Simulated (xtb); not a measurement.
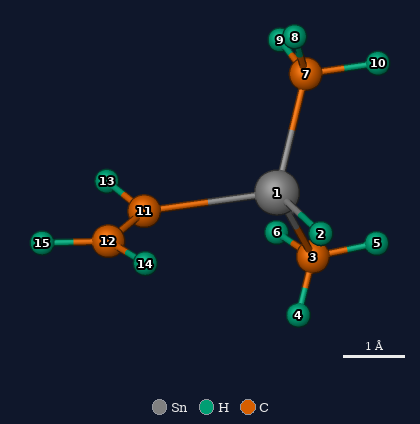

Fig. 1: The starting structure (ball-and-stick view, seen at a tilt; atoms are numbered from 1 in the order of the input). Sticks mark near contacts. Bond lengths as drawn: C–C 1.25 Å, C–H 1.00 to 1.23 Å, C–Sn 2.02 to 2.27 Å and H–Sn 1.63 Å.

**Run report: C$_{4}$H$_{10}$Sn, geometry relaxation (part 1 of 4)**

System: C$_{4}$H$_{10}$Sn (SnHMe2(vinyl)).
Method: GFN1-xTB (xtb 6.7.1).

## Log
```
* xtb version 6.7.1
   ID    Z sym.   atoms
    1   50 Sn     1
    2    1 H      2, 4-6, 8-10, 13-15
    3    6 C      3, 7, 11, 12

           -------------------------------------------------
          |                Calculation Setup                |
           -------------------------------------------------

          program call               : xtb input.xyz -I xtb.inp --gfn 1 -o normal
          coordinate file            : input.xyz
          omp threads                :                     1

           -------------------------------------------------
          |                 G F N 1 - x T B                 |
           -------------------------------------------------

      * Hamiltonian:
        H0-scaling (s, p, d)           1.850000    2.250000    2.000000
        zeta-weighting                 0.000000
      * Dispersion:
        s8                             2.400000
        a1                             0.630000
        a2                             5.000000
        s9                             0.000000
      * Repulsion:
        kExp                           1.500000
        rExp                           1.000000
      * Coulomb:
        alpha                          2.000000
        third order                    atomic
        anisotropic                    false
      * Halogen bond correction:
        rad-scale                      1.300000
        damping                        0.440000

          ...................................................
          :                      SETUP                      :
          :.................................................:
          :  # basis functions                  46          :
          :  # atomic orbitals                  45          :
          :  # shells                           31          :
          :  # electrons                        30          :
          :  # halogen bonds                     0          :
          :  max. iterations                   250          :
          :  Hamiltonian                  GFN1-xTB          :
          :  restarted?                      false          :
          :  GBSA solvation                  false          :
          :  PC potential                    false          :
          :  electronic temp.          300.0000000     K    :
          :  accuracy                    1.0000000          :
          :  -> integral cutoff          0.2500000E+02      :
          :  -> integral neglect         0.1000000E-07      :
          :  -> SCF convergence          0.1000000E-05 Eh   :
          :  -> wf. convergence          0.2000000E-04 e    :
          :  Broyden damping             0.4000000          :
          :  net charge                          0          :
          :  unpaired electrons                  0          :
          ...................................................

 iter      E             dE          RMSdq      gap      omega  full diag
   1    -16.4198187 -0.164198E+02  0.726E+00    5.24       0.0  T
   2    -16.4498547 -0.300360E-01  0.442E+00    5.02       1.0  T
   3    -16.4503976 -0.542966E-03  0.618E-01    4.96       1.0  T
   4    -16.4512516 -0.853968E-03  0.104E-01    4.98       1.0  T
   5    -16.4513307 -0.791066E-04  0.248E-02    4.99       1.0  T
   6    -16.4513331 -0.244517E-05  0.487E-03    4.99       5.3  T
   7    -16.4513332 -0.692186E-07  0.110E-03    4.99      23.4  T
   8    -16.4513332 -0.419280E-08  0.194E-04    4.99     132.9  T
   9    -16.4513332 -0.189090E-09  0.551E-05    4.99     468.8  T

   *** convergence criteria satisfied after 9 iterations ***

         #    Occupation            Energy/Eh            Energy/eV
      -------------------------------------------------------------
         1        2.0000           -0.9402746             -25.5862
       ...           ...                  ...                  ...
         9        2.0000           -0.5062085             -13.7746
        10        2.0000           -0.5028885             -13.6843
        11        2.0000           -0.4921918             -13.3932
        12        2.0000           -0.4675949             -12.7239
        13        2.0000           -0.4551674             -12.3857
        14        2.0000           -0.4347179             -11.8293
        15        2.0000           -0.4171872             -11.3522 (HOMO)
        16                         -0.2338595              -6.3636 (LUMO)
        17                         -0.2120067              -5.7690
        18                         -0.1678654              -4.5678
        19                         -0.1622626              -4.4154
        20                         -0.1361256              -3.7042
       ...                                ...                  ...
        45                          1.2994250              35.3592
      -------------------------------------------------------------
                  HL-Gap            0.1833277 Eh            4.9886 eV
             Fermi-level           -0.3255234 Eh           -8.8579 eV

 SCC (total)                   0 d,  0 h,  0 min,  0.036 sec
 SCC setup                      ...        0 min,  0.000 sec (  0.764%)
 Dispersion                     ...        0 min,  0.000 sec (  0.248%)
 classical contributions        ...        0 min,  0.000 sec (  0.115%)
 integral evaluation            ...        0 min,  0.009 sec ( 25.182%)
 iterations                     ...        0 min,  0.009 sec ( 24.521%)
 molecular gradient             ...        0 min,  0.017 sec ( 48.040%)
 printout                       ...        0 min,  0.000 sec (  1.068%)

         :::::::::::::::::::::::::::::::::::::::::::::::::::::
         ::                     SUMMARY                     ::
         :::::::::::::::::::::::::::::::::::::::::::::::::::::
         :: total energy             -16.218828200730 Eh    ::
         :: gradient norm              0.263704444243 Eh/a0 ::
         :: HOMO-LUMO gap              4.988599444331 eV    ::
         ::.................................................::
         :: SCC energy               -16.451333210732 Eh    ::
         :: -> electrostatic           0.002103038342 Eh    ::
         :: repulsion energy           0.237616231951 Eh    ::
         :: dispersion energy         -0.005111221948 Eh    ::
         :: halogen bond corr.         0.000000000000 Eh    ::
         :: add. restraining           0.000000000000 Eh    ::
         :: total charge               0.000000000000 e     ::
         :::::::::::::::::::::::::::::::::::::::::::::::::::::

      -----------------------------------------------------------
     |                   =====================                   |
     |                        A N C O P T                        |
     |                   =====================                   |
     |               Approximate Normal Coordinate               |
     |                Rational Function Optimizer                |
      -----------------------------------------------------------
      -----------------------------------------------------------
     |                   =====================                   |
     |                        A N C O P T                        |
     |                   =====================                   |
     |               Approximate Normal Coordinate               |
     |                Rational Function Optimizer                |
      -----------------------------------------------------------

          ...................................................
          :                      SETUP                      :
          :.................................................:
          :   optimization level            normal          :
          :   max. optcycles                   200          :
          :   ANC micro-cycles                  20          :
          :   degrees of freedom                39          :
          :.................................................:
          :   RF solver                   davidson          :
          :   write xtbopt.log                true          :
          :   linear?                        false          :
          :   energy convergence         0.5000000E-05 Eh   :
          :   grad. convergence          0.1000000E-02 Eh/α :
          :   maxmium RF displ.          1.0000000          :
          :   Hlow (freq-cutoff)         0.1000000E-01      :
          :   Hmax (freq-cutoff)         5.0000000          :
          :   S6 in model hess.         20.0000000          :
          ...................................................

generating ANC from exact Hessian ...
Using Lindh-Hessian (1995)
 Shifting diagonal of input Hessian by    9.8521095611180092E-003
 Lowest  eigenvalues of input Hessian
    0.000000    0.000000    0.000000    0.000000    0.000000    0.000000
    0.010000    0.010190    0.010277    0.010486    0.010619    0.011138
    0.011706    0.012824    0.013157    0.015158    0.015606    0.018298
 Highest eigenvalues
    0.802078    0.979101    1.063586    1.292551    1.332550    2.034534

........................................................................
.............................. CYCLE    1 ..............................
........................................................................

 iter      E             dE          RMSdq      gap      omega  full diag
   1    -16.4513332 -0.164513E+02  0.207E-05    4.99       0.0  T
   2    -16.4513332 -0.895284E-12  0.989E-06    4.99    2610.3  T
   3    -16.4513332 -0.994760E-13  0.333E-06    4.99    7751.4  T
     SCC iter.                  ...        0 min,  0.012 sec
     gradient                   ...        0 min,  0.030 sec
 * total energy  :   -16.2188282 Eh     change       -0.3119283E-11 Eh
   gradient norm :     0.2637044 Eh/α   predicted     0.0000000E+00 (-100.00%)
   displ. norm   :     0.3650623 α      lambda       -0.7176978E-01
   maximum displ.:     0.1769964 α      in ANC's #31, #33, #19, ...

........................................................................
.............................. CYCLE    2 ..............................
........................................................................

 iter      E             dE          RMSdq      gap      omega  full diag
   1    -16.4683826 -0.164684E+02  0.355E-01    4.72       0.0  T
   2    -16.4702500 -0.186740E-02  0.898E-02    4.73       1.0  T
   3    -16.4702743 -0.242682E-04  0.395E-02    4.72       1.0  T
   4    -16.4702771 -0.274478E-05  0.154E-02    4.72       1.7  T
   5    -16.4702774 -0.321343E-06  0.502E-03    4.72       5.1  T
   6    -16.4702774 -0.311355E-07  0.103E-03    4.72      25.2  T
   7    -16.4702774 -0.222314E-08  0.163E-04    4.72     158.9  T
   8    -16.4702774 -0.586198E-10  0.328E-05    4.72     786.8  T
     SCC iter.                  ...        0 min,  0.007 sec
     gradient                   ...        0 min,  0.019 sec
 * total energy  :   -16.2609776 Eh     change       -0.4214939E-01 Eh
   gradient norm :     0.0630798 Eh/α   predicted    -0.4066728E-01 (  -3.52%)
   displ. norm   :     0.3026545 α      lambda       -0.1046851E-01
   maximum displ.:     0.1473088 α      in ANC's #9, #16, #12, ...

........................................................................
.............................. CYCLE    3 ..............................
........................................................................

 iter      E             dE          RMSdq      gap      omega  full diag
   1    -16.4852447 -0.164852E+02  0.987E-02    4.60       0.0  T
   2    -16.4854818 -0.237070E-03  0.587E-02    4.56       1.0  T
   3    -16.4854838 -0.204825E-05  0.356E-02    4.56       1.0  T
   4    -16.4854845 -0.639888E-06  0.445E-03    4.56       5.8  T
   5    -16.4854845 -0.265703E-07  0.185E-03    4.56      13.9  T
   6    -16.4854845 -0.942583E-08  0.439E-04    4.56      58.8  T
   7    -16.4854845 -0.465061E-09  0.330E-05    4.56     782.3  T
   8    -16.4854845 -0.355982E-11  0.108E-05    4.56    2382.0  T
     SCC iter.                  ...        0 min,  0.007 sec
     gradient                   ...        0 min,  0.021 sec
 * total energy  :   -16.2641573 Eh     change       -0.3179725E-02 Eh
   gradient norm :     0.0292589 Eh/α   predicted    -0.5713709E-02 (  79.69%)
   displ. norm   :     0.1989644 α      lambda       -0.2641509E-02
   maximum displ.:     0.1019904 α      in ANC's #15, #8, #16, ...

........................................................................
.............................. CYCLE    4 ..............................
........................................................................

 iter      E             dE          RMSdq      gap      omega  full diag
   1    -16.4816039 -0.164816E+02  0.506E-02    4.65       0.0  T
   2    -16.4816676 -0.637779E-04  0.198E-02    4.66       1.3  T
   3    -16.4816683 -0.662375E-06  0.108E-02    4.66       2.4  T
   4    -16.4816684 -0.851672E-07  0.307E-03    4.66       8.4  T
   5    -16.4816684 -0.252223E-07  0.886E-04    4.66      29.1  T
   6    -16.4816684 -0.698073E-09  0.213E-04    4.66     121.0  T
   7    -16.4816684 -0.103473E-09  0.254E-05    4.66    1017.9  T
   8    -16.4816684 -0.155254E-11  0.341E-06    4.66    7560.8  T
     SCC iter.                  ...        0 min,  0.008 sec
     gradient                   ...        0 min,  0.021 sec
 * total energy  :   -16.2650493 Eh     change       -0.8920265E-03 Eh
   gradient norm :     0.0088872 Eh/α   predicted    -0.1373041E-02 (  53.92%)
   displ. norm   :     0.1347328 α      lambda       -0.8626463E-03
   maximum displ.:     0.0801003 α      in ANC's #15, #14, #12, ...

........................................................................
.............................. CYCLE    5 ..............................
........................................................................

 iter      E             dE          RMSdq      gap      omega  full diag
   1    -16.4831525 -0.164832E+02  0.324E-02    4.68       0.0  T
   2    -16.4831844 -0.318752E-04  0.127E-02    4.66       2.0  T
   3    -16.4831851 -0.675827E-06  0.557E-03    4.66       4.6  T
   4    -16.4831851 -0.331458E-07  0.306E-03    4.66       8.4  T
   5    -16.4831852 -0.172465E-07  0.444E-04    4.66      58.1  T
   6    -16.4831852 -0.184290E-09  0.608E-05    4.66     424.8  T
   7    -16.4831852 -0.954259E-11  0.124E-05    4.66    2088.0  T
     SCC iter.                  ...        0 min,  0.007 sec
     gradient                   ...        0 min,  0.015 sec
 * total energy  :   -16.2652620 Eh     change       -0.2126677E-03 Eh
   gradient norm :     0.0079676 Eh/α   predicted    -0.4391544E-03 ( 106.50%)
   displ. norm   :     0.0762466 α      lambda       -0.3225951E-03
   maximum displ.:     0.0334852 α      in ANC's #4, #15, #9, ...

........................................................................
.............................. CYCLE    6 ..............................
........................................................................

 iter      E             dE          RMSdq      gap      omega  full diag
   1    -16.4833565 -0.164834E+02  0.233E-02    4.66       0.0  T
   2    -16.4833710 -0.145678E-04  0.671E-03    4.66       3.8  T
   3    -16.4833711 -0.821309E-07  0.354E-03    4.66       7.3  T
   4    -16.4833711 -0.142352E-07  0.870E-04    4.66      29.7  T
   5    -16.4833711 -0.236158E-08  0.267E-04    4.66      96.8  T
   6    -16.4833711 -0.458193E-10  0.213E-05    4.66    1214.7  T
   7    -16.4833711 -0.144240E-11  0.369E-06    4.66    6998.7  T
     SCC iter.                  ...        0 min,  0.005 sec
     gradient                   ...        0 min,  0.015 sec
 * total energy  :   -16.2654065 Eh     change       -0.1444752E-03 Eh
   gradient norm :     0.0033227 Eh/α   predicted    -0.1622358E-03 (  12.29%)
   displ. norm   :     0.0644625 α      lambda       -0.9272648E-04
   maximum displ.:     0.0398884 α      in ANC's #4, #11, #3, ...

........................................................................
.............................. CYCLE    7 ..............................
........................................................................
```

Run time: the xtb run behind this (15 atoms in its input) took 0.67 s on one thread of Intel Xeon at 2.5 GHz (Skylake/Cascade Lake). Command: `xtb input.xyz -I xtb.inp --gfn 1 -o normal | tee out.txt`. The host was shared, so the time is rough.
